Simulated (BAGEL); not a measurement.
# UHF/6-31G(d) (density fitting with cc-pvqz-jkfit, spherical functions) run of CHClGeNO (SMILES O=C=[N][GeH][Cl])

What is the vertical ionisation energy of CHClGeNO at UHF/6-31G* (density fitting with cc-pvqz-jkfit, spherical functions)? 

Program for the calculation: BAGEL 1.2.2.

7 further runs of the same task are left out: 5 that didn't finish, 2 set aside as unsound or not needed.

### Step 1. The system as given

The species is CHClGeNO (6 atoms), meant as a doublet with charge 0. As SMILES, `O=C=[N][GeH][Cl]`. Geometry: relaxed at PBE0-D4/def2-TZVP. This is one conformer, not always the lowest.

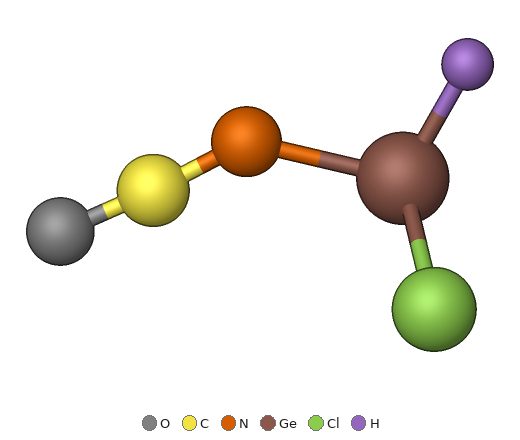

The structure, seen from a chosen angle (oxygen grey, carbon yellow, nitrogen orange, germanium brown, chlorine green, hydrogen purple).

### Step 2. A single-point energy at UHF/6-31G(d) (density fitting with cc-pvqz-jkfit, spherical functions)

calc.json reads:

```json
{ "bagel" : [

{
  "title" : "molecule",
  "basis" : "6-31gs.json",
  "df_basis" : "cc-pvqz-jkfit",
  "angstrom" : true,
  "geometry" : [
    { "atom" : "O", "xyz" : [    0.024100,   -1.617100,   -2.245100 ] },
    { "atom" : "C", "xyz" : [   -0.242900,   -1.020000,   -1.284700 ] },
    { "atom" : "N", "xyz" : [   -0.575200,   -0.454300,   -0.273000 ] },
    { "atom" : "Ge", "xyz" : [   -0.153300,    1.067300,    0.651100 ] },
    { "atom" : "Cl", "xyz" : [    1.946900,    0.976200,    1.132800 ] },
    { "atom" : "H", "xyz" : [   -0.957700,    0.983900,    1.972700 ] }
  ]
},
{ "title" : "uhf", "nopen" : 1 },
{ "title" : "print", "file" : "orbitals.molden", "orbitals" : true }

]}
```

The basis set 6-31G* is read from a file made from the Basis Set Exchange's data (not shown).

Command:

```bash
$ BAGEL_NUM_THREADS=1 BAGEL calc.json > calc.out
```

The log of the run:

```text
* using 1 threads per process

  ===============================================================
  ===============================================================

  *** Geometry ***

  { "atom" : "O", "xyz" : [      0.045542,     -3.055876,     -4.242624 ] },
  { "atom" : "C", "xyz" : [     -0.459014,     -1.927521,     -2.427731 ] },
  { "atom" : "N", "xyz" : [     -1.086970,     -0.858503,     -0.515895 ] },
  { "atom" : "Ge", "xyz" : [     -0.289695,      2.016905,      1.230401 ] },
  { "atom" : "Cl", "xyz" : [      3.679108,      1.844751,      2.140682 ] },
  { "atom" : "H", "xyz" : [     -1.809791,      1.859302,      3.727863 ] },

  Number of auxiliary basis functions:      735

  Since a DF basis is specified, we compute 2- and 3-index integrals:
    o Being stored without compression. Storage requirement is 0.052 GB

  Number of basis functions:       94
  Number of electrons      :       71

    * METHOD: MOLECULE                             0.95

  *** Open-shell HF ***

  === Nuclear Repulsion ===
   387.0203447489

      * DIIS with orbital gradients will be used.

  === UHF iteration (6-31gs.json) ===
      0      -2702.15006185          0.03270968           0.50
      1      -2702.29224956          0.02248454           0.49
      2      -2702.33329665          0.01519278           0.47
      3      -2702.36308488          0.00110547           0.45
      4      -2702.36373117          0.00062822           0.45
      5      -2702.36394940          0.00022391           0.47
      6      -2702.36399644          0.00009560           0.46
      7      -2702.36401320          0.00004696           0.46
      8      -2702.36402137          0.00001646           0.46
      9      -2702.36402237          0.00000854           0.46
     10      -2702.36402281          0.00000443           0.46
     11      -2702.36402296          0.00000272           0.47
     12      -2702.36402299          0.00000131           0.47
     13      -2702.36402300          0.00000066           0.46
     14      -2702.36402301          0.00000039           0.46
     15      -2702.36402301          0.00000015           0.46
     16      -2702.36402301          0.00000009           0.46
     17      -2702.36402301          0.00000006           0.46
     18      -2702.36402301          0.00000004           0.46
     19      -2702.36402301          0.00000003           0.46
     20      -2702.36402301          0.00000002           0.46
     21      -2702.36402301          0.00000001           0.46
     22      -2702.36402301          0.00000001           0.46
    * SCF iteration converged.

    * S^2 (UHF) is 0.7564

    * Permanent dipole moment:
           (    0.710183,    -0.816479,    -0.378515) a.u.

    * METHOD: UHF                                 11.23

    * METHOD: PRINT                                0.02

  ===============================================================
```

Wall time 13 s (1 thread of Intel Xeon Platinum 8259CL at 2.50GHz (Skylake/Cascade Lake), shared host); peak memory 0.21 GiB.

### Step 3. The singlet cation at the same level

job.json reads:

```json
{ "bagel": [

{
  "title": "molecule",
  "basis": "6-31gs.json",
  "df_basis": "cc-pvqz-jkfit",
  "angstrom": true,
  "geometry": [
    { "atom": "O", "xyz": [       0.024100,      -1.617100,      -2.245100 ] },
    { "atom": "C", "xyz": [      -0.242900,      -1.020000,      -1.284700 ] },
    { "atom": "N", "xyz": [      -0.575200,      -0.454300,      -0.273000 ] },
    { "atom": "Ge", "xyz": [      -0.153300,       1.067300,       0.651100 ] },
    { "atom": "Cl", "xyz": [       1.946900,       0.976200,       1.132800 ] },
    { "atom": "H", "xyz": [      -0.957700,       0.983900,       1.972700 ] }
  ]
},

{ "title": "hf", "charge": 1 },

{ "title": "print", "file": "orbitals.molden", "orbitals": true }

]}
```

The basis set 6-31G* is read from a file made from the Basis Set Exchange's data (not shown).

Command:

```bash
$ BAGEL_NUM_THREADS=1 BAGEL job.json > job.out
```

The log of the run:

```text
* using 1 threads per process

  ===============================================================
  ===============================================================

  *** Geometry ***

  { "atom" : "O", "xyz" : [      0.045542,     -3.055876,     -4.242624 ] },
  { "atom" : "C", "xyz" : [     -0.459014,     -1.927521,     -2.427731 ] },
  { "atom" : "N", "xyz" : [     -1.086970,     -0.858503,     -0.515895 ] },
  { "atom" : "Ge", "xyz" : [     -0.289695,      2.016905,      1.230401 ] },
  { "atom" : "Cl", "xyz" : [      3.679108,      1.844751,      2.140682 ] },
  { "atom" : "H", "xyz" : [     -1.809791,      1.859302,      3.727863 ] },

  Number of auxiliary basis functions:      735

  Since a DF basis is specified, we compute 2- and 3-index integrals:
    o Being stored without compression. Storage requirement is 0.052 GB

  Number of basis functions:       94
  Number of electrons      :       71

    * METHOD: MOLECULE                             0.94

  *** RHF ***

  === Nuclear Repulsion ===
   387.0203447489

      * DIIS with orbital gradients will be used.

  === RHF iteration (6-31gs.json) ===
      0      -2701.77504718          0.01782695           0.24
      1      -2701.92154648          0.01359489           0.25
      2      -2702.02515158          0.00175379           0.23
      3      -2702.02734296          0.00110876           0.22
      4      -2702.02820086          0.00019881           0.23
      5      -2702.02826515          0.00008552           0.22
      6      -2702.02827927          0.00003832           0.23
      7      -2702.02828452          0.00001458           0.22
      8      -2702.02828501          0.00000835           0.23
      9      -2702.02828513          0.00000426           0.23
     10      -2702.02828517          0.00000256           0.24
     11      -2702.02828518          0.00000095           0.23
     12      -2702.02828518          0.00000052           0.22
     13      -2702.02828518          0.00000026           0.22
     14      -2702.02828518          0.00000013           0.23
     15      -2702.02828518          0.00000008           0.22
     16      -2702.02828518          0.00000005           0.23
     17      -2702.02828518          0.00000002           0.22
     18      -2702.02828518          0.00000001           0.24
     19      -2702.02828518          0.00000001           0.22
    * SCF iteration converged.

    * Permanent dipole moment:
           (    1.020218,    -1.502444,    -0.545793) a.u.

    * METHOD: HF                                   5.08

    * METHOD: PRINT                                0.02

  ===============================================================
```

It took 6.6 s on 1 thread of Intel Xeon Platinum 8259CL at 2.50GHz (Skylake/Cascade Lake), shared host; peak memory 0.21 GiB.

### Step 4. Results

Level: UHF/6-31G* (density fitting with cc-pvqz-jkfit, spherical functions).

| quantity | value |
| --- | --- |
| doublet CHClGeNO: total energy | -2702.36402 Eh |
| doublet CHClGeNO: dipole moment | 2.91 D |
| doublet CHClGeNO: ⟨S²⟩ | 0.756 |
| singlet cation: total energy | -2702.02829 Eh |
| singlet cation: HOMO energy | -17.82 eV |
| singlet cation: LUMO energy | -8.16 eV |
| singlet cation: HOMO–LUMO gap | 9.66 eV |
| vertical ionisation energy (to the singlet cation) | 9.136 eV |

**Reading.** The vertical ionisation energy comes to 9.14 eV (211 kcal/mol). Only the singlet of the ionised species was computed; a triplet could lie lower.
